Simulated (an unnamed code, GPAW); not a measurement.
## Pb chain with an N atom on top of one atom: current against bias, fitted and tested on a withheld row

System: Pb chain with an N atom on top of one atom, 11 Pb and 1 N in the cell. Cell as run: a = 9.000, b = 9.000, c = 31.900 Å, angles 90.0, 90.0, 90.0°, 12 atoms.

Method: GPAW LCAO, PAW setups; Landauer transmission from Green's functions with principal layers (ASE), zero bias; GPAW LCAO, PAW setups; Landauer transmission from Green's functions with principal layers (ASE), zero bias (GPAW 26.7.0). Settings shared by all rows: DZP basis, PBE, grid spacing 0.18 Å, smearing width 0.1 eV, energies (-3, 3, 0.075) eV, broadening 0.0001 eV, 1×1×3 SCF mesh, 13 k-points along the leads, period 8.7 Å, temperature 500 K. The geometry was built from estimated bond lengths and not relaxed, so the numbers describe this model structure. The run had no spin polarisation, so a magnetic state, which chains and small molecules with open shells often have, wasn't tested. Spin-orbit coupling is left out, which matters for the heavy atoms here. The currents use the zero-bias T(E) throughout, which holds only while the bias is small against the distance to the nearest feature.

Current through one cell, from the zero-bias transmission. not self-consistent under bias; the bias window is split evenly.

The table, with one value held back:

```
bias (V)  current (μA)
     0.1          11.3
     0.2          22.6
     0.5          55.9
       1         107.3
     1.5             ?
       2         171.4
```

What current should the row at bias = 1.5 V hold? Fit a suitable law to the other rows.

**Law.** With a transmission fixed at zero bias and a window split evenly, the current is odd in the bias: the first term is the conductance and the next ones follow the change of the transmission across the window. In symbols, I = c1 V + c3 V³ + c5 V⁵, with current in μA.

**Fit.** Least squares on 5 rows gives c1 = 113.211, c3 = -5.5885 and c5 = -0.32233.

```
bias (V)  computed     fit  computed − fit
     0.1      11.3   11.32           -0.02
     0.2      22.6   22.60            0.00
     0.5      55.9   55.90            0.00
       1     107.3  107.30            0.00
       2     171.4  171.40            0.00
```

In this fit the linear term is a conductance of 1.46 G₀ (G₀ = 77.48 μS).

**Prediction.** At bias = 1.5 V the law predicts 148.51 μA. The computed value is 143.7 μA, 4.81 below the prediction (3.2 % of it). The row lies between fitted rows, so this is an interpolation.

So the prediction fails: the law follows the fitted rows but not this one.

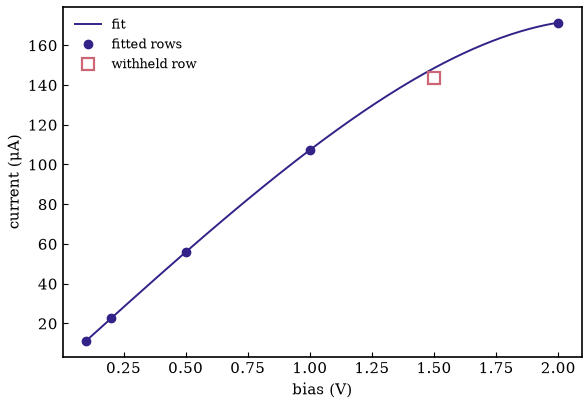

The rows, the fitted law and the withheld row.

The run (GPAW, transmission, PBE, LCAO, Pb11N, 12 atoms, k-mesh 1×1×3, basis dzp, transverse mesh 1×1) took 55 s on 2 threads of Arm Neoverse V2, shared host.

[Logs are printed without paths, hosts, clocks, repeated set-up lines and the standing remarks that a program may print on its own settings, such as how far it seeks lower states.]

[Hosts, paths, dates, database ids (printed as entryN), source tags and the programs' standing remarks are cut or masked in the printed files.]
